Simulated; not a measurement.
CH6AlBBrN (SMILES N[CH2][AlH][BH]Br)

```
atom    x (Å)    y (Å)    z (Å)
   N  -0.9798   1.4165   1.4820
   C  -0.7379   0.7399   0.2031
  Al   0.6653  -0.6741   0.1506
   B   1.0154  -1.8769  -1.5629
  Br  -0.1178  -3.4300  -1.6503
   H  -1.2304   0.7406   2.2014
   H  -0.1277   1.8614   1.8182
   H  -1.6920   0.3096  -0.1567
   H  -0.5144   1.5046  -0.5656
   H   1.4609  -0.9541   1.5119
   H   1.7568  -1.7762  -2.5120
```

These are results of an electronic-structure code, RKS PBE0-D4/def2-SVP, not measurements.

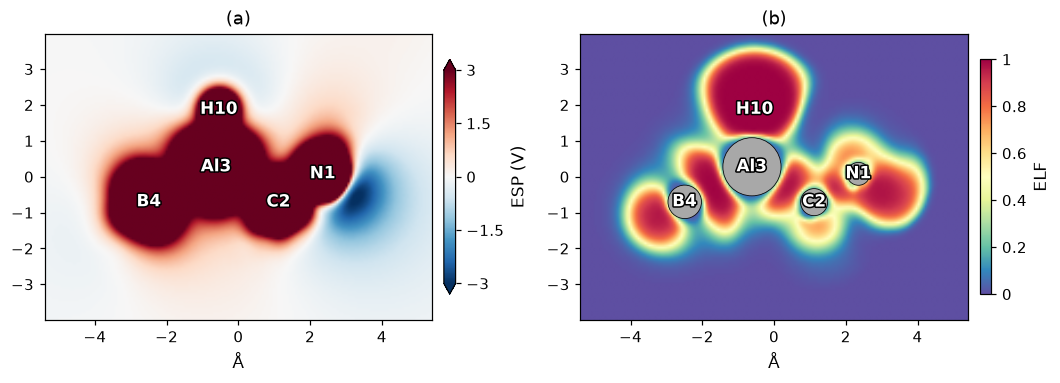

Figure 1. (a) molecular electrostatic potential; (b) ELF on the plane of atoms N1, C2 and Al3. Grey discs cover the atomic cores in the ELF map.

Question: Read the bonding off the picture.

Answer:
- Atoms in the plane: N, C, Al, B and H.
- C–N (1.47 Å): the ELF peaks at about 0.95 between the atoms (localised, covalent bonding).
- C–Al (1.99 Å): the ELF peaks at about 0.95 between the atoms; a polar covalent bond.
- Al–B (2.12 Å): the ELF peaks at about 1 between the atoms: a shared electron pair.
- The ELF also peaks beside N1, away from the bonds: lone-pair regions.
- In this plane, outside the dense part of the molecule, the potential is most negative (−3.0 V) near N1.

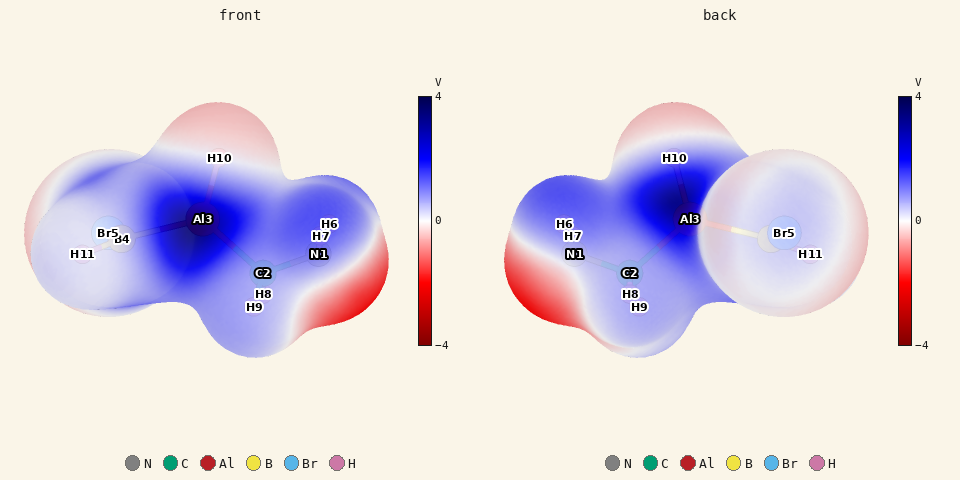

Figure 2. The electrostatic potential painted on the density surface at 0.002 e/bohr³, seen from the front and from behind; red is negative and blue positive.

Question: Where is the surface potential most negative and most positive?

Answer: The most negative region (about −1.9 V) lies over N1, the most positive (about +3.3 V) over Al3. Br5 shows a σ-hole: about +0.4 V at the tip opposite its bond, against about −0.2 V on its flanks. N1 is a likely acceptor of a hydrogen bond.

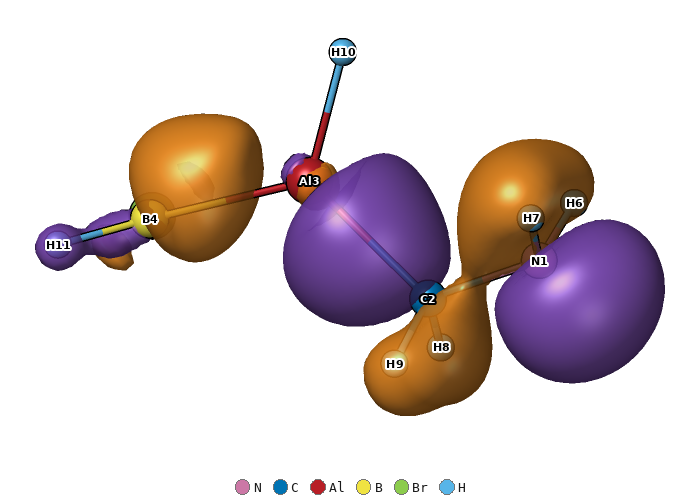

Figure 3. The HOMO at ±0.1 Å⁻³ᐟ² (orange and purple are the two phases), seen at a tilt.

Question: Where does this orbital lie, and at what energy?

Answer: Its weight (Hirshfeld) is mainly on N1 (about 45 %), C2 (about 20 %), Al3 (about 10 %) and B4 (about 5 %). Its energy is −5.85 eV.

Time and hardware: the PBE0-D4/def2-SVP relaxation behind this (11 atoms in its input) took 56 s of wall time on 2 threads of AMD EPYC 9R45 (Zen 5), with a peak memory of 0.33 GiB. Launch command: `dft run input.yaml --threads 2 --pin off --max-ram 3072MiB --backend cpu --events-out ev --progress --plain --runs-dir out`. The host was shared, and the program was a development build.
